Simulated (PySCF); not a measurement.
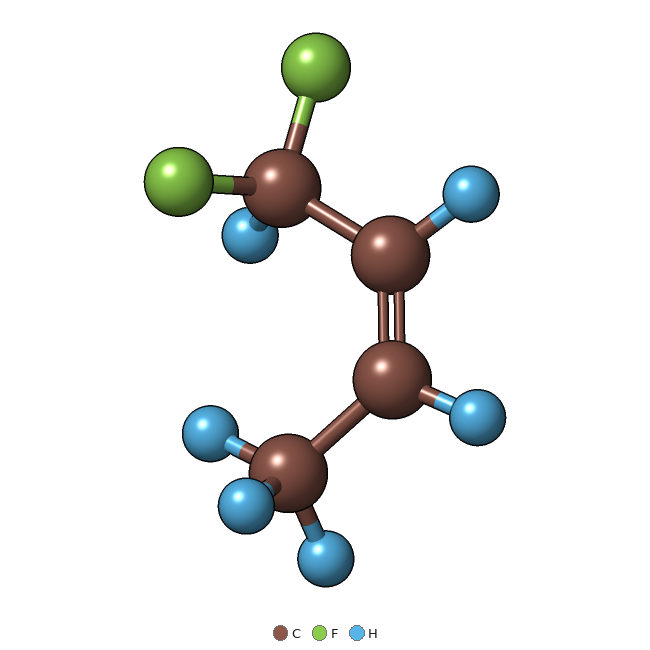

Figure drawn from computed geometries.

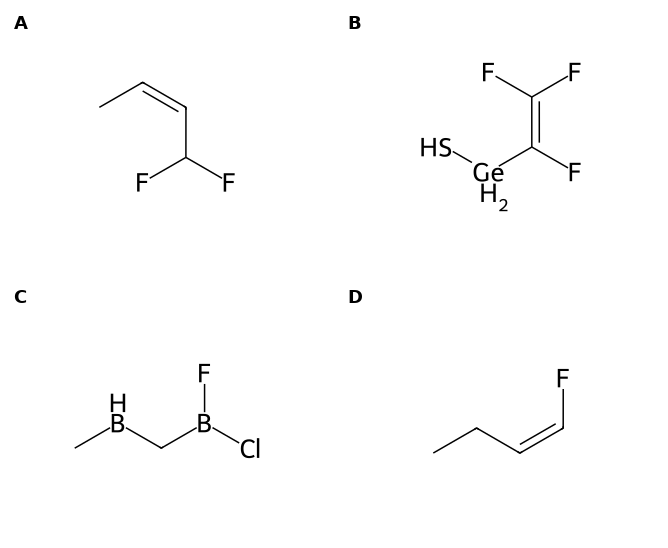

> Which structural formula matches the 3D model?

A, `C/C=C\C(F)F`.

Time and hardware: 4 timed runs behind this (inputs of 10 to 12 atoms) took 23 to 83 s of wall time each, on one thread of Arm Neoverse V2. The hosts were shared with other jobs.
